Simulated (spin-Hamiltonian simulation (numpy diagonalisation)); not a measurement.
# Mn⁴⁺: resonance fields against angle

Each point is a computed resonance of Mn⁴⁺ at 94 GHz for one direction of the field in the zy plane; larger points absorb more strongly. Spin S = 3/2; g = 1.9886; D = −9390 MHz. Nuclei are left out.

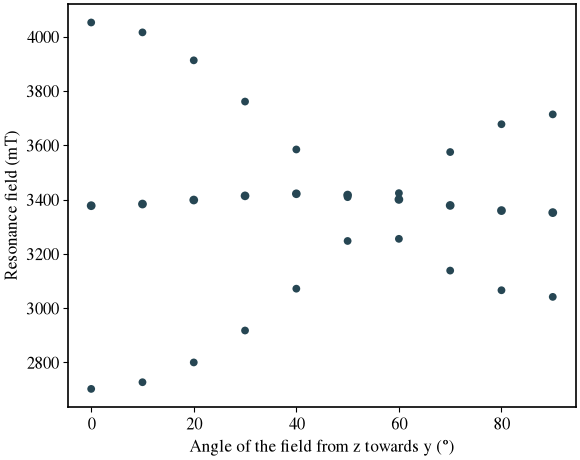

A spin of 3/2 has three allowed transitions in a strong field. With the field along z the lines run from 2702.5 to 4052.0 mT. Among the angles drawn the pattern is narrowest at 60°, near the magic angle of 54.7° at which 3 cos²θ − 1, and with it the first-order shift by D, vanishes.
